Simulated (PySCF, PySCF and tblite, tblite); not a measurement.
# C6H14P2: a path driven as rotation about a bond, and NMR exchange

Aim: the barrier and rate of rotation about a bond in C6H14P2 (`C=CC[P@](C)(P)=CC`), and what it does to NMR lines.

Computed with tblite 0.8.0 (tight binding) and PySCF 2.14.0 (DFT, with response routines of our own); each step states its level. Atoms count from 0 throughout.

## (1) The starting structure

22 atoms, charge 0, multiplicity 1; geometry from: force field or distance geometry start.

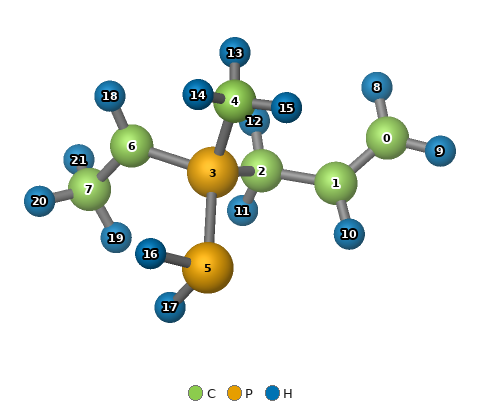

The starting geometry (carbon green, phosphorus amber, hydrogen blue), atoms numbered.

## (2) GFN2-xTB relaxation, start minimum

What the job is given:

```
{"job": {"xc": "GFN2-xTB", "basis": "xTB", "kind": "relax"}, "charge": 0, "multiplicity": 1}
C      3.295700    -0.551500    -0.060400
C      2.131200    -0.577500     0.613700
C      0.814200    -0.898500     0.015800
P     -0.273400     0.504600     0.167700
C      0.298300     1.812300    -0.844800
P     -0.833800     1.084500     2.119400
C     -1.638100    -0.044200    -0.777400
C     -2.496600    -1.179800    -0.343400
H      3.331600    -0.749300    -1.125100
H      4.218700    -0.321700     0.446600
H      2.150500    -0.384100     1.691600
H      0.381600    -1.772300     0.523200
H      0.913600    -1.162600    -1.033900
H      0.545100     1.460000    -1.862200
H     -0.455800     2.612600    -0.939800
H      1.202300     2.266300    -0.423200
H     -1.944400     1.895000     1.803100
H     -1.589900    -0.053700     2.494400
H     -1.896400     0.454400    -1.715800
H     -2.146200    -1.608300     0.599800
H     -3.531100    -0.818600    -0.225500
H     -2.487500    -1.948500    -1.124600
```

Command:

```console
> OMP_NUM_THREADS=1 python ens_run.py task.json out
```

One launch serves the whole session.

The log of the run:

```text
step      E/eV     max force
  0    -676.91698    6.401
  1    -677.55057    2.442
  2    -677.74002    1.330
  3    -677.82269    1.045
  4    -677.88361    0.607
  5    -677.93893    0.512
  6    -677.98283    0.591
  7    -678.01920    0.651
  8    -678.06214    0.608
  9    -678.10756    0.597
 10    -678.15310    0.542
 11    -678.19187    0.469
 12    -678.22362    0.439
 13    -678.24735    0.363
 14    -678.26039    0.238
 15    -678.26817    0.207
 16    -678.27496    0.242
 17    -678.28139    0.236
 18    -678.28752    0.216
 19    -678.29252    0.151
 20    -678.29609    0.173
 21    -678.29958    0.207
 22    -678.30517    0.206
 23    -678.31159    0.238
 24    -678.31772    0.180
 25    -678.32259    0.158
 26    -678.32710    0.175
 27    -678.33209    0.202
 28    -678.33760    0.219
 29    -678.34251    0.153
 30    -678.34627    0.145
 31    -678.34935    0.114
 32    -678.35221    0.167
 33    -678.35491    0.150
 34    -678.35760    0.145
 35    -678.36055    0.159
 36    -678.36362    0.123
 37    -678.36624    0.117
 38    -678.36805    0.084
 39    -678.36935    0.082
 40    -678.37058    0.081
 41    -678.37188    0.090
 42    -678.37320    0.092
 43    -678.37448    0.080
 44    -678.37573    0.100
 45    -678.37699    0.092
 46    -678.37834    0.077
 47    -678.37982    0.093
 48    -678.38126    0.089
 49    -678.38253    0.078
 50    -678.38381    0.084
 51    -678.38540    0.112
 52    -678.38746    0.149
 53    -678.38977    0.137
 54    -678.39193    0.100
 55    -678.39383    0.094
 56    -678.39539    0.088
 57    -678.39656    0.174
 58    -678.39831    0.111
 59    -678.39974    0.058
 60    -678.40060    0.056
 61    -678.40142    0.065
 62    -678.40220    0.091
 63    -678.40299    0.052
 64    -678.40381    0.061
 65    -678.40462    0.056
 66    -678.40523    0.052
 67    -678.40568    0.050
 68    -678.40608    0.045
 69    -678.40646    0.056
 70    -678.40693    0.045
 71    -678.40757    0.052
 72    -678.40799    0.064
 73    -678.40855    0.059
 74    -678.40906    0.062
 75    -678.40945    0.041
 76    -678.40970    0.037
 77    -678.40999    0.049
 78    -678.41032    0.043
 79    -678.41057    0.028
 80    -678.41070    0.022
 81    -678.41079    0.023
 82    -678.41089    0.033
 83    -678.41100    0.033
 84    -678.41110    0.021
 85    -678.41117    0.018
 86    -678.41120    0.013
 87    -678.41123    0.011
 88    -678.41126    0.010
 89    -678.41131    0.012
 90    -678.41136    0.015
 91    -678.41142    0.018
 92    -678.41147    0.019
 93    -678.41153    0.017
 94    -678.41160    0.016
 95    -678.41166    0.016
 96    -678.41171    0.016
 97    -678.41174    0.011
 98    -678.41177    0.011
 99    -678.41180    0.012
100    -678.41183    0.015
101    -678.41187    0.016
102    -678.41190    0.016
103    -678.41194    0.016
104    -678.41198    0.013
105    -678.41201    0.013
106    -678.41204    0.012
107    -678.41207    0.010
108    -678.41210    0.009
109    -678.41212    0.009
110    -678.41213    0.011
111    -678.41215    0.010
112    -678.41217    0.009
113    -678.41219    0.008
114    -678.41220    0.008
115    -678.41221    0.008
116    -678.41223    0.008
117    -678.41225    0.010
118    -678.41227    0.009
119    -678.41228    0.009
120    -678.41230    0.010
121    -678.41233    0.012
122    -678.41236    0.012
123    -678.41239    0.009
124    -678.41241    0.009
125    -678.41244    0.012
126    -678.41247    0.016
127    -678.41251    0.016
128    -678.41254    0.012
129    -678.41257    0.011
130    -678.41260    0.010
131    -678.41264    0.010
132    -678.41267    0.009
133    -678.41269    0.012
134    -678.41272    0.011
135    -678.41275    0.011
136    -678.41278    0.011
137    -678.41281    0.017
138    -678.41284    0.020
139    -678.41288    0.020
140    -678.41295    0.020
141    -678.41303    0.023
142    -678.41311    0.017
143    -678.41317    0.018
144    -678.41323    0.018
145    -678.41330    0.018
146    -678.41336    0.013
147    -678.41340    0.015
148    -678.41343    0.015
149    -678.41348    0.017
150    -678.41354    0.022
151    -678.41359    0.018
152    -678.41362    0.010
153    -678.41364    0.011
154    -678.41367    0.015
155    -678.41370    0.020
156    -678.41374    0.020
157    -678.41378    0.016
158    -678.41384    0.017
159    -678.41390    0.022
160    -678.41400    0.035
161    -678.41412    0.036
162    -678.41425    0.025
163    -678.41439    0.030
164    -678.41457    0.042
165    -678.41479    0.057
166    -678.41510    0.054
167    -678.41529    0.032
168    -678.41548    0.029
169    -678.41560    0.028
170    -678.41567    0.032
171    -678.41577    0.023
172    -678.41585    0.017
173    -678.41595    0.016
174    -678.41601    0.018
175    -678.41610    0.021
176    -678.41618    0.025
177    -678.41630    0.027
178    -678.41642    0.022
179    -678.41653    0.027
180    -678.41663    0.027
181    -678.41672    0.033
182    -678.41680    0.024
183    -678.41685    0.017
184    -678.41688    0.013
185    -678.41691    0.018
186    -678.41694    0.020
187    -678.41697    0.013
188    -678.41700    0.012
189    -678.41702    0.014
190    -678.41706    0.024
191    -678.41712    0.026
192    -678.41719    0.018
193    -678.41723    0.015
194    -678.41728    0.013
195    -678.41733    0.018
196    -678.41740    0.021
197    -678.41747    0.020
198    -678.41755    0.017
199    -678.41762    0.020
200    -678.41770    0.022
201    -678.41780    0.026
202    -678.41791    0.023
203    -678.41800    0.021
204    -678.41806    0.019
205    -678.41811    0.022
206    -678.41817    0.021
207    -678.41825    0.020
208    -678.41831    0.018
209    -678.41835    0.016
210    -678.41838    0.014
211    -678.41842    0.015
212    -678.41847    0.015
213    -678.41851    0.015
214    -678.41855    0.016
215    -678.41859    0.016
216    -678.41863    0.013
217    -678.41866    0.015
218    -678.41869    0.014
219    -678.41872    0.012
220    -678.41875    0.015
221    -678.41877    0.015
222    -678.41879    0.012
223    -678.41881    0.011
224    -678.41883    0.011
225    -678.41884    0.008
226    -678.41885    0.009
227    -678.41885    0.009
228    -678.41886    0.008
229    -678.41887    0.005
230    -678.41887    0.004
231    -678.41887    0.003
232    -678.41887    0.005
233    -678.41888    0.005
234    -678.41888    0.004
235    -678.41888    0.003
236    -678.41888    0.004
237    -678.41888    0.005
238    -678.41889    0.003
239    -678.41889    0.003
```

Wall time 3.6 s (1 thread of Arm Neoverse N1, shared host).

Relaxing gained 1.502 eV and moved the atoms by 0.49 Å on average (rms).

## (3) Relaxed scan, rotation

What the job is given:

```
{"job": {"xc": "GFN2-xTB", "basis": "xTB", "coordinate": [["t", [2, 3, 6, 7], 0.16666666666666666], ["t", [2, 3, 6, 18], 0.16666666666666666], ["t", [4, 3, 6, 7], 0.16666666666666666], ["t", [4, 3, 6, 18], 0.16666666666666666], ["t", [5, 3, 6, 7], 0.16666666666666666], ["t", [5, 3, 6, 18], 0.16666666666666666]], "kind": "drive"}, "charge": 0, "multiplicity": 1}
C      3.127809    -0.213742     0.312323
C      1.972739    -0.621637     0.808766
C      0.792139    -0.980706    -0.019877
P     -0.454491     0.386899    -0.080892
C      0.367933     1.685722    -1.056336
P     -0.196798     1.264853     2.011765
C     -1.781673    -0.181987    -1.021840
C     -2.637982    -1.307749    -0.493345
H      3.294578    -0.146518    -0.751178
H      3.956512     0.054801     0.944446
H      1.837922    -0.692864     1.882054
H      0.284587    -1.863330     0.377259
H      1.062563    -1.169063    -1.062385
H      0.392615     1.374177    -2.098678
H     -0.190654     2.616131    -0.966182
H      1.376363     1.833569    -0.671122
H     -1.383924     1.972902     1.848528
H     -0.875810     0.167904     2.539385
H     -2.371135     0.667714    -1.374923
H     -2.030691    -2.058946     0.010060
H     -3.418785    -0.980551     0.198501
H     -3.134226    -1.788192    -1.337181
```

The log of the run:

```text
point  coordinate     E/eV
  0     22.800     -678.38688
  1     37.500     -678.30165
  2     52.500     -678.19387
  3     68.000     -678.11738
  4     83.700     -678.11261
  5     98.900     -678.17034
  6    113.700     -678.22242
  7    128.300     -678.23327
  8    142.800     -678.19624
  9    157.900     -678.13084
 10    173.600     -678.41648
 11    188.100     -678.41420
```

Run time: 11 s. Hardware: 1 thread of Arm Neoverse N1, shared host.

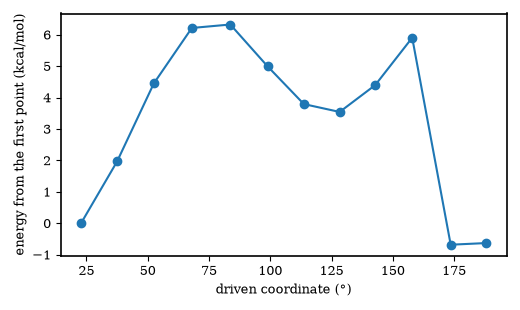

Energy along the scan.

## (4) Nudged elastic band, leg 1

Changed since step 3:

```diff
@@ -1,2 +1,2 @@
-{"job": {"xc": "GFN2-xTB", "basis": "xTB", "coordinate": [["t", [2, 3, 6, 7], 0.16666666666666666], ["t", [2, 3, 6, 18], 0.16666666666666666], ["t", [4, 3, 6, 7], 0.16666666666666666], ["t", [4, 3, 6, 18], 0.16666666666666666], ["t", [5, 3, 6, 7], 0.16666666666666666], ["t", [5, 3, 6, 18], 0.16666666666666666]], "kind": "drive"}, "charge": 0, "multiplicity": 1}
+{"job": {"xc": "GFN2-xTB", "basis": "xTB", "kind": "neb"}, "charge": 0, "multiplicity": 1}
 C      3.127809    -0.213742     0.312323
```

The log of the run:

```text
image   E - E0 / eV
  0       0.0000
  1       0.0645
  2       0.1945
  3       0.3075
  4       0.2602
  5       0.1877
  6       0.1768
```

Wall time 4.8 s (1 thread of Arm Neoverse N1, shared host); peak memory 0.2 GiB.

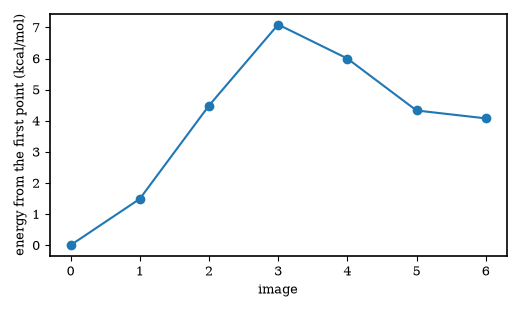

Energy along the band.

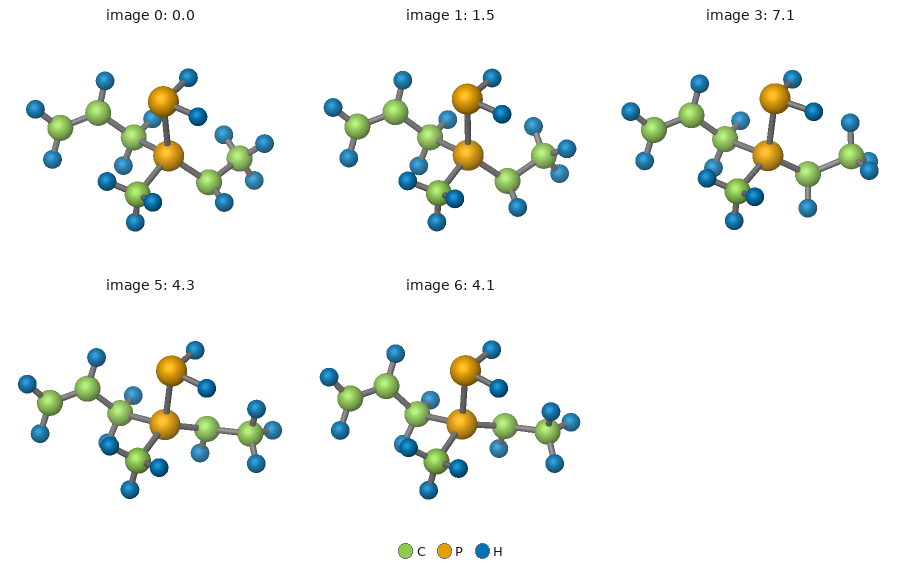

Images along the band, with energies in kcal/mol.

## (5) Saddle search, leg 1

What the job is given:

```
{"job": {"xc": "GFN2-xTB", "basis": "xTB", "kind": "saddle"}, "charge": 0, "multiplicity": 1}
C      3.329994     0.008725     0.266282
C      2.192133    -0.493719     0.717270
C      1.078857    -0.968648    -0.139659
P     -0.403255     0.187203    -0.157339
C      0.388940     1.652063    -0.962252
P     -0.518364     0.699155     1.965581
C     -1.686546    -0.664216    -0.939125
C     -3.023767    -0.802148    -0.235100
H      3.541848     0.073713    -0.789036
H      4.099235     0.364949     0.929548
H      2.014685    -0.554328     1.786223
H      0.688383    -1.930560     0.206359
H      1.384237    -1.079023    -1.184505
H      0.433035     1.457550    -2.033629
H     -0.227361     2.532931    -0.786578
H      1.391669     1.812480    -0.571098
H     -1.820759     1.167512     1.818224
H     -0.949613    -0.598562     2.238494
H     -1.794863    -0.277480    -1.954315
H     -2.890765    -0.977516     0.832891
H     -3.686136     0.059387    -0.362461
H     -3.541588    -1.669467    -0.645776
```

The log of the run:

```text
step      E/eV     max force
  0    -678.11135   0.0458
  1    -678.10793   0.0975
  2    -678.11023   0.0354
  3    -678.10878   0.0490
  4    -678.10727   0.0542
  5    -678.10697   0.0873
  6    -678.10735   0.0014
lowest wavenumbers (cm-1): -143.0 40.3 83.6 124.9 136.6 154.0
```

Run time: 11 s. Hardware: 1 thread of Arm Neoverse N1, shared host; peak memory 0.2 GiB.

Point group C1; 1 imaginary mode, 143i cm⁻¹, carried by C6, H18, C7, H19. Steps downhill from it reached both ends.

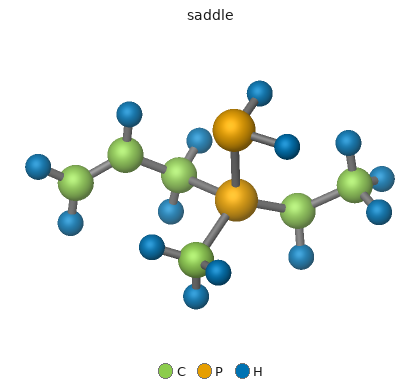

The saddle point.

## (6) Nudged elastic band, leg 2

What the job is given:

```
{"job": {"xc": "GFN2-xTB", "basis": "xTB", "kind": "neb"}, "charge": 0, "multiplicity": 1}
C      3.291922     0.106273     0.326829
C      2.222389    -0.623385     0.589468
C      1.178560    -0.976406    -0.411107
P     -0.357614     0.016070    -0.139883
C      0.228550     1.682387    -0.826583
P     -0.359901     0.567246     1.964118
C     -1.660738    -1.056899    -0.496661
C     -3.080328    -0.566117    -0.301259
H      3.494331     0.479241    -0.664651
H      4.013447     0.352819     1.086430
H      2.047109    -0.993591     1.593630
H      0.874409    -2.021925    -0.317888
H      1.528932    -0.788043    -1.429219
H      0.404932     1.591637    -1.897780
H     -0.556196     2.420857    -0.661857
H      1.139295     2.005887    -0.325093
H     -1.531764     1.300833     1.804536
H     -1.055006    -0.587232     2.303806
H     -1.498215    -1.487752    -1.488571
H     -3.173808    -0.025509     0.642275
H     -3.449515     0.081253    -1.100963
H     -3.738487    -1.434258    -0.253609
```

The log of the run:

```text
image   E - E0 / eV
  0       0.0000
  1       0.0166
  2       0.0486
  3       0.0966
  4      -0.1098
  5      -0.1589
  6      -0.1829
```

Wall time 4.4 s (1 thread of Arm Neoverse N1, shared host); peak memory 0.2 GiB.

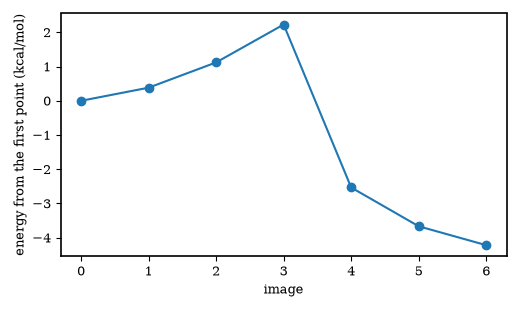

Energy along the band.

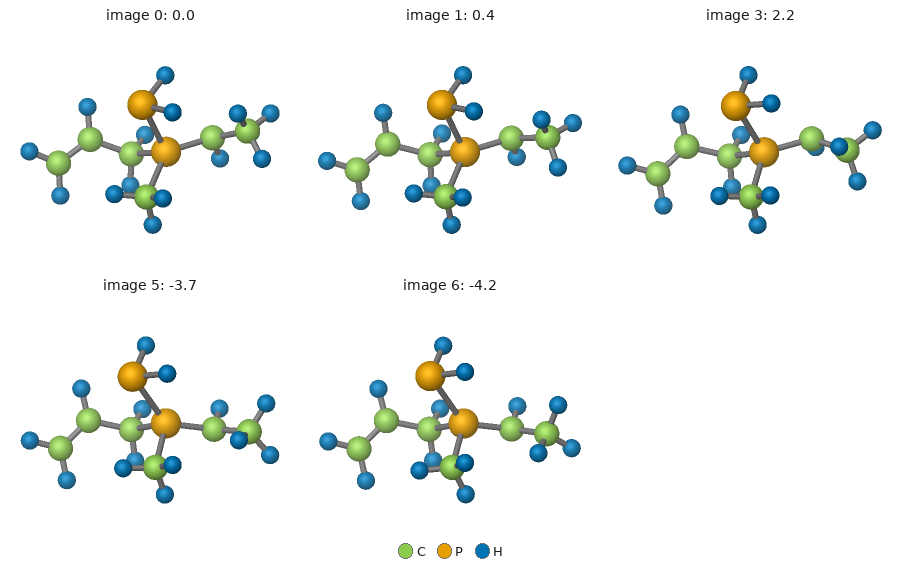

Images along the band, with energies in kcal/mol.

## (7) Saddle search, leg 2

What the job is given:

```
{"job": {"xc": "GFN2-xTB", "basis": "xTB", "kind": "saddle"}, "charge": 0, "multiplicity": 1}
C      3.328933     0.130753     0.160324
C      2.300069    -0.584206     0.579678
C      1.177081    -1.023107    -0.293910
P     -0.363501    -0.066627     0.016070
C     -0.005137     1.621161    -0.694264
P     -0.223852     0.526053     2.146469
C     -1.737176    -1.036673    -0.317507
C     -3.028530    -0.321603    -0.664343
H      3.426686     0.432874    -0.870463
H      4.120129     0.432331     0.824760
H      2.229184    -0.883825     1.619079
H      0.913961    -2.069135    -0.112087
H      1.422705    -0.892018    -1.351407
H      0.148694     1.547845    -1.769704
H     -0.885652     2.238349    -0.508591
H      0.859704     2.070936    -0.208533
H     -1.561394     0.903282     2.137889
H     -0.540277    -0.765612     2.552374
H     -1.471597    -1.835407    -1.007336
H     -3.144464     0.583073    -0.065626
H     -3.089687    -0.032814    -1.718045
H     -3.875878    -0.975633    -0.454827
```

The log of the run:

```text
step      E/eV     max force
  0    -678.14552   0.0544
  1    -678.14447   0.0693
  2    -678.13716   0.1114
  3    -678.12788   0.2242
  4    -678.13718   0.0712
  5    -678.13402   0.1085
  6    -678.12937   0.0486
  7    -678.11884   0.0551
  8    -678.10966   0.0776
  9    -678.10378   0.1587
 10    -678.11008   0.0660
 11    -678.11350   0.0946
 12    -678.11756   0.0714
 13    -678.12242   0.0662
 14    -678.12904   0.2166
 15    -678.12558   0.0357
 16    -678.12951   0.0377
 17    -678.13261   0.0581
 18    -678.13519   0.0622
 19    -678.13731   0.0417
 20    -678.13924   0.0441
 21    -678.14038   0.0195
 22    -678.14097   0.0666
 23    -678.14080   0.0071
 24    -678.14123   0.0220
 25    -678.14100   0.0028
lowest wavenumbers (cm-1): -349.7 30.1 62.6 89.9 118.5 136.2
```

Run time: 19 s. Hardware: 1 thread of Arm Neoverse N1, shared host; peak memory 0.2 GiB.

Point group C1; 1 imaginary mode, 350i cm⁻¹, carried by C6, H18. Steps downhill from it reached both ends.

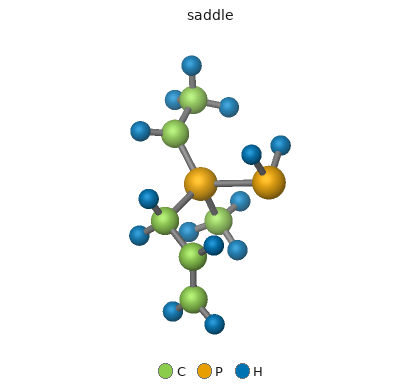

The saddle point.

(Continued in part 2 of 4.)
